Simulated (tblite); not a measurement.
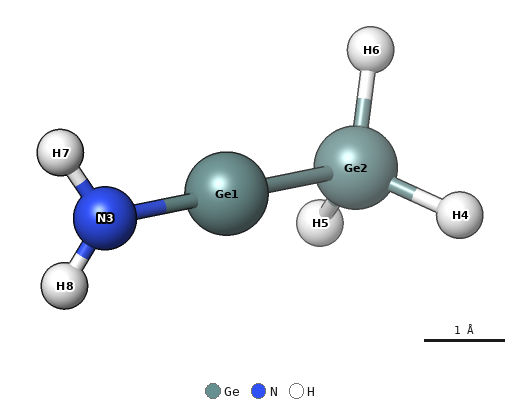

Figure 1. The structure as given in the input (ball-and-stick view, seen at an oblique angle; atoms are numbered from 1 in the order of the input). Sticks mark near contacts.

**Run report: Ge₂NH₅, geometry relaxation**

Ge₂NH₅, SMILES [NH2][Ge][GeH3], computed with GFN2-xTB geometry optimisation, gas phase (tblite 0.8.0).

The input:
```
{"job": {"kind": "relax", "xc": "GFN2-xTB", "basis": "xTB"}, "charge": 0, "multiplicity": 1}
Ge     0.325842    -0.264770     0.043012
Ge     2.170993    -1.146091     1.288102
N     -0.954698     0.354068    -1.239025
H      1.655420    -1.866020     2.496269
H      2.955979    -2.142194     0.434383
H      3.083208    -0.021893     1.727100
H     -0.802880     1.305155    -1.558239
H     -1.241818    -0.302478    -1.941228
```

The first line tells a small driver script what to run in tblite; the rest is the geometry in Å.

Run as:
```bash
OMP_NUM_THREADS=1 python <driver script> task.json out
```

The program's output:
```
step      E/eV     max force
  0    -250.85828    4.738
  1    -251.32200    4.263
  2    -252.10875    3.091
  3    -252.64374    1.899
  4    -252.98079    1.584
  5    -253.14217    1.229
  6    -253.18988    0.888
  7    -253.26860    0.589
  8    -253.29338    0.626
  9    -253.32103    0.567
 10    -253.36267    0.740
 11    -253.39270    0.560
 12    -253.40981    0.493
 13    -253.43359    0.569
 14    -253.47314    0.598
 15    -253.54398    1.041
 16    -253.63088    1.237
 17    -253.73620    0.987
 18    -253.79156    0.572
 19    -253.81535    0.486
 20    -253.82933    0.431
 21    -253.83483    0.363
 22    -253.84408    0.225
 23    -253.85279    0.328
 24    -253.87235    0.355
 25    -253.88711    0.348
 26    -253.89677    0.314
 27    -253.90254    0.270
 28    -253.90759    0.201
 29    -253.91457    0.287
 30    -253.92781    0.479
 31    -253.94490    0.637
 32    -253.96205    0.610
 33    -253.97541    0.397
 34    -253.98529    0.312
 35    -253.98963    0.277
 36    -253.99599    0.264
 37    -254.00114    0.255
 38    -254.00999    0.326
 39    -254.02078    0.390
 40    -254.03205    0.337
 41    -254.03809    0.193
 42    -254.03903    0.359
 43    -254.04297    0.163
 44    -254.04514    0.157
 45    -254.04960    0.220
 46    -254.05387    0.277
 47    -254.06153    0.229
 48    -254.06552    0.152
 49    -254.06705    0.104
 50    -254.06787    0.094
 51    -254.06846    0.056
 52    -254.06870    0.057
 53    -254.06891    0.079
 54    -254.06922    0.100
 55    -254.06961    0.083
 56    -254.06993    0.039
 57    -254.07006    0.022
 58    -254.07011    0.028
 59    -254.07018    0.034
 60    -254.07034    0.042
 61    -254.07060    0.063
 62    -254.07094    0.061
 63    -254.07119    0.037
 64    -254.07131    0.043
 65    -254.07137    0.029
 66    -254.07146    0.027
 67    -254.07159    0.035
 68    -254.07171    0.049
 69    -254.07181    0.048
 70    -254.07187    0.030
 71    -254.07191    0.012
 72    -254.07191    0.005
```

Trajectory as extended XYZ (Å, eV, eV/Å), 13 of the 25 frames kept, from step=0 to step=72:
```
8
Properties=species:S:1:pos:R:3:forces:R:3 step=0 energy=-250.85828
Ge    0.3258   -0.2648    0.0430   -3.2890   1.9370   2.8060
Ge    2.1710   -1.1461    1.2881    1.7160  -0.8760  -1.5840
N    -0.9547    0.3541   -1.2390    0.6120  -0.2620  -1.1510
H     1.6554   -1.8660    2.4963    0.3080   0.0060   0.1030
H     2.9560   -2.1422    0.4344    1.0550  -0.4630   0.9520
H     3.0832   -0.0219    1.7271    0.3310  -0.4590   0.3910
H    -0.8029    1.3052   -1.5582   -0.3430  -0.2500  -0.5640
H    -1.2418   -0.3025   -1.9412   -0.3890   0.3670  -0.9530
8
Properties=species:S:1:pos:R:3:forces:R:3 step=6 energy=-253.18988
Ge   -0.1402    0.0593    0.4420   -0.0120   0.0840  -0.5320
Ge    2.2106   -1.1876    1.0823   -0.8510   0.2490  -0.0530
N    -0.8257    0.2821   -1.3310    0.2320  -0.0370   0.3570
H     1.7407   -1.8437    2.4468    0.2250   0.0720  -0.4020
H     3.1881   -2.2679    0.5577    0.0460   0.1870   0.2710
H     3.1338   -0.1237    1.7646   -0.0300  -0.3470  -0.2220
H    -0.8522    1.2533   -1.6332   -0.0260  -0.1120   0.1780
H    -1.2631   -0.2559   -2.0789    0.4160  -0.0970   0.4040
8
Properties=species:S:1:pos:R:3:forces:R:3 step=12 energy=-253.40981
Ge   -0.1435    0.1345    0.4474    0.1040   0.1760   0.2110
Ge    2.0667   -1.1678    1.0000   -0.0920   0.0310   0.1070
N    -0.7434    0.2807   -1.2898    0.2000  -0.0370   0.2030
H     1.7738   -1.8363    2.3482   -0.2630  -0.0250   0.0300
H     3.1433   -2.1623    0.6477    0.1090  -0.3040  -0.3720
H     3.0820   -0.2297    1.6633   -0.1460   0.3090  -0.1070
H    -0.8769    1.2453   -1.5750   -0.1830  -0.1950  -0.0800
H    -1.1100   -0.3487   -1.9914    0.2710   0.0450   0.0090
8
Properties=species:S:1:pos:R:3:forces:R:3 step=18 energy=-253.79156
Ge    0.0490    0.3549    0.6143   -0.3110   0.3250  -0.3550
Ge    1.8874   -1.2064    0.9296    0.3070  -0.2860  -0.3150
N    -0.5097    0.2890   -1.1256   -0.1750   0.0090  -0.0370
H     1.5543   -1.8603    2.2660    0.2200   0.0580   0.1400
H     3.0104   -2.1589    0.4460   -0.3080   0.0690   0.0130
H     2.8337   -0.0814    1.4010   -0.0590  -0.0950   0.2160
H    -1.0570    1.0626   -1.4987    0.0650  -0.2580   0.1610
H    -0.5759   -0.4838   -1.7822    0.2610   0.1780   0.1750
8
Properties=species:S:1:pos:R:3:forces:R:3 step=24 energy=-253.87235
Ge    0.0462    0.4448    0.6159    0.0390  -0.0170  -0.0380
Ge    1.8681   -1.2120    0.8946   -0.1870   0.0150   0.1140
N    -0.5114    0.2902   -1.0920    0.0710  -0.0990   0.1440
H     1.5901   -1.8431    2.2700    0.1440   0.0260  -0.0880
H     2.9430   -2.1838    0.3874   -0.1490   0.0840  -0.0100
H     2.7860   -0.0943    1.4195    0.1550  -0.0790   0.0770
H    -1.1091    0.9837   -1.5013   -0.2610   0.2210  -0.0950
H    -0.4208   -0.4698   -1.7436    0.1890  -0.1490  -0.1050
8
Properties=species:S:1:pos:R:3:forces:R:3 step=30 energy=-253.92781
Ge    0.0489    0.5266    0.6093   -0.1740   0.0820  -0.0300
Ge    1.8000   -1.1865    0.9341    0.3080   0.3660  -0.0290
N    -0.5340    0.2690   -1.0829    0.0660   0.1160   0.2000
H     1.6700   -1.8478    2.2724   -0.1040  -0.2090   0.2890
H     2.7937   -2.1579    0.3086   -0.0710   0.0120  -0.1090
H     2.8380   -0.1449    1.4601   -0.0780  -0.1670  -0.1410
H    -1.1952    0.8970   -1.5232    0.0840  -0.1530  -0.0050
H    -0.2294   -0.4397   -1.7281   -0.0320  -0.0470  -0.1760
8
Properties=species:S:1:pos:R:3:forces:R:3 step=36 energy=-253.99599
Ge   -0.0337    0.6169    0.6071   -0.0540  -0.0600   0.1010
Ge    1.7916   -1.0731    1.0561    0.0680  -0.0640  -0.0480
N    -0.5105    0.2331   -1.0905    0.0520   0.0240  -0.1010
H     1.7124   -1.9313    2.3238   -0.0340   0.1340  -0.1060
H     2.5681   -2.0658    0.1891   -0.1480   0.0360  -0.0650
H     2.9988   -0.2367    1.4636    0.0350   0.0320   0.0850
H    -1.2564    0.7610   -1.5347    0.2130  -0.1540   0.0180
H    -0.0781   -0.3884   -1.7643   -0.1330   0.0520   0.1160
8
Properties=species:S:1:pos:R:3:forces:R:3 step=42 energy=-254.03903
Ge   -0.1020    0.6464    0.6695   -0.0460   0.0270   0.0950
Ge    1.7793   -0.9604    1.0855   -0.1150   0.1690   0.1040
N    -0.3809    0.2334   -1.0589    0.1100  -0.2420   0.0600
H     1.6893   -1.9118    2.2631   -0.0330  -0.0080   0.0050
H     2.2396   -1.9279    0.0314    0.1090  -0.1360  -0.1680
H     3.0989   -0.3187    1.4561    0.0970  -0.0090  -0.0230
H    -1.2062    0.5758   -1.5150   -0.2000   0.2190  -0.2020
H     0.0740   -0.4210   -1.6813    0.0800  -0.0210   0.1290
8
Properties=species:S:1:pos:R:3:forces:R:3 step=48 energy=-254.06552
Ge   -0.1632    0.6386    0.7150   -0.0090   0.0060  -0.0450
Ge    1.7740   -0.9122    1.0551    0.0940  -0.0960   0.0720
N    -0.3959    0.1943   -1.0139   -0.0490   0.0150   0.0190
H     1.6468   -1.8811    2.2238    0.0000   0.0080  -0.0230
H     2.2104   -1.9109   -0.0188   -0.0280   0.0870   0.0330
H     3.1355   -0.3422    1.4317   -0.0290  -0.0180  -0.0420
H    -1.1429    0.5912   -1.5666    0.0270  -0.0100  -0.0290
H     0.1273   -0.4619   -1.5760   -0.0060   0.0080   0.0150
8
Properties=species:S:1:pos:R:3:forces:R:3 step=54 energy=-254.06922
Ge   -0.1752    0.6469    0.7172   -0.0110   0.0240  -0.0150
Ge    1.7766   -0.8919    1.0827   -0.0100  -0.0050   0.0130
N    -0.3910    0.1820   -1.0080   -0.0610   0.0400  -0.0130
H     1.6516   -1.8925    2.2187    0.0090  -0.0160   0.0050
H     2.1395   -1.8541   -0.0395    0.0100  -0.0090  -0.0200
H     3.1668   -0.3774    1.4152   -0.0080   0.0110  -0.0080
H    -1.1315    0.5696   -1.5794    0.0840  -0.0460   0.0300
H     0.1554   -0.4668   -1.5567   -0.0120   0.0010   0.0080
8
Properties=species:S:1:pos:R:3:forces:R:3 step=60 energy=-254.07034
Ge   -0.1769    0.6653    0.7194    0.0190  -0.0040   0.0190
Ge    1.7668   -0.8932    1.0845   -0.0270   0.0320  -0.0030
N    -0.3883    0.1795   -0.9980    0.0240  -0.0090   0.0000
H     1.6532   -1.9017    2.2143    0.0200  -0.0200   0.0010
H     2.1235   -1.8419   -0.0541   -0.0040  -0.0030   0.0010
H     3.1595   -0.3752    1.4019   -0.0070   0.0030   0.0050
H    -1.1163    0.5548   -1.5875   -0.0230   0.0240  -0.0220
H     0.1705   -0.4718   -1.5302   -0.0020  -0.0230   0.0000
8
Properties=species:S:1:pos:R:3:forces:R:3 step=66 energy=-254.07146
Ge   -0.1712    0.6804    0.7190   -0.0150   0.0120  -0.0120
Ge    1.7532   -0.8947    1.0936    0.0060  -0.0260   0.0020
N    -0.3817    0.1839   -0.9971    0.0090  -0.0150   0.0130
H     1.6772   -1.9275    2.2057    0.0020   0.0120   0.0130
H     2.1072   -1.8292   -0.0576   -0.0010   0.0080  -0.0210
H     3.1439   -0.3621    1.3952   -0.0030   0.0030   0.0060
H    -1.0969    0.5633   -1.6009    0.0030   0.0150   0.0100
H     0.1604   -0.4984   -1.5077   -0.0010  -0.0090  -0.0100
8
Properties=species:S:1:pos:R:3:forces:R:3 step=72 energy=-254.07191
Ge   -0.1673    0.6845    0.7162    0.0030   0.0000   0.0010
Ge    1.7477   -0.9029    1.0967   -0.0020   0.0040   0.0000
N    -0.3802    0.1809   -0.9968   -0.0030  -0.0020   0.0000
H     1.6890   -1.9344    2.2106   -0.0010  -0.0010  -0.0020
H     2.1082   -1.8234   -0.0645   -0.0010  -0.0010   0.0010
H     3.1325   -0.3531    1.3963   -0.0010   0.0010   0.0000
H    -1.0847    0.5782   -1.6018    0.0030   0.0000   0.0020
H     0.1470   -0.5140   -1.5063    0.0010   0.0000  -0.0030
```

Results in brief:

- outcome: converged
- total energy: −254.0719 eV
- hardware: 1 CPU thread, shared host
- wall time: 0.82 s
- peak memory: 0.16 GiB

Hardware: one thread of Arm Neoverse V1. The machine was shared with other jobs.
